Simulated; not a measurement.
## SiH₄ (charge −1): single-point calculation

SiH₄, charge −1, multiplicity 2, computed with MP2/def2-TZVPP, UHF.

The geometry was optimised with PBE0/def2-SVP.

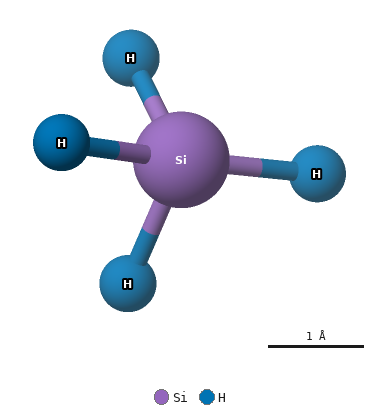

Figure 1. The structure (ball-and-stick view, seen at a tilt).

**The input**
```yaml
basis:
  gaussian:
    orbitals: def2-TZVPP
crystal:
  periodic: [false, false, false]
  atoms:
    - {symbol: Si, position_ang: [-0.168607, 0.269124, 0.060964]}
    - {symbol: H, position_ang: [0.816458, -0.472473, 0.978480]}
    - {symbol: H, position_ang: [-1.478192, -0.510460, 0.679306]}
    - {symbol: H, position_ang: [-0.153223, -0.585405, -1.216844]}
    - {symbol: H, position_ang: [0.983565, 1.299214, -0.501906]}
total_charge: -1
magnetization:
  spin_polarized: true
  initial_magnetization: 1
correlation:
  method: mp2
  frozen_orbitals: {H: 0, Si: 5}
```

Machine: 1 thread of Arm Neoverse V2, 112 GiB of memory available, shared host.

Run as:
```bash
dft run job.yaml --threads 1 --pin off --max-ram 3480MiB --events-out events.jsonl --progress --plain --runs-dir runs
```

**What the program printed**
```
Functional definition: HF
  name "HF"
  exchange = exact_x
  correlation = 0
539 factors; integrals over basis functions are off by at most 7.5e-4 eV
mean field evaluation 1: about -7922.1735 eV, gradient 8.8e0 eV
mean field evaluation 2: about -7922.1841 eV, gradient 8.8e0 eV
mean field evaluation 4: about -7923.1486 eV, gradient 1.4e0 eV
mean field evaluation 8: about -7923.1884 eV, gradient 2.7e-3 eV
mean field -7923.18837537 eV, -291.1718022648 hartree, gradient 2.0e-6 eV, S^2 0.769923; 0 other end points of the search recorded, 0 dependent functions left out
5 core orbitals not correlated: weight in the atoms' cores, before any rotation towards them, 1.000 or more for the frozen orbitals, at most 0.000 for the correlated occupied ones
reference -7923.18837537 eV, -291.1718022648 hartree; 5, 4 occupied and 88, 89 virtual orbitals, 539 factors
second order -4.35552068 eV of doubles, -0.00000000 eV of singles
Total energy: -7927.54389605 eV, -291.3318646976 hartree
```

**Results in brief**

| quantity | value |
| --- | --- |
| outcome | converged |
| total energy | −291.331865 hartree |
| SCF energy | −291.171802 hartree |
| MP2 energy | −291.331865 hartree |
| correlation energy | −0.160062 hartree |
| basis functions | 98 |
| ⟨S²⟩ | 0.770 |
| SCF solution under orbital rotations | stable |
| wall time | 0.64 s |
| peak memory | 0.11 GiB |
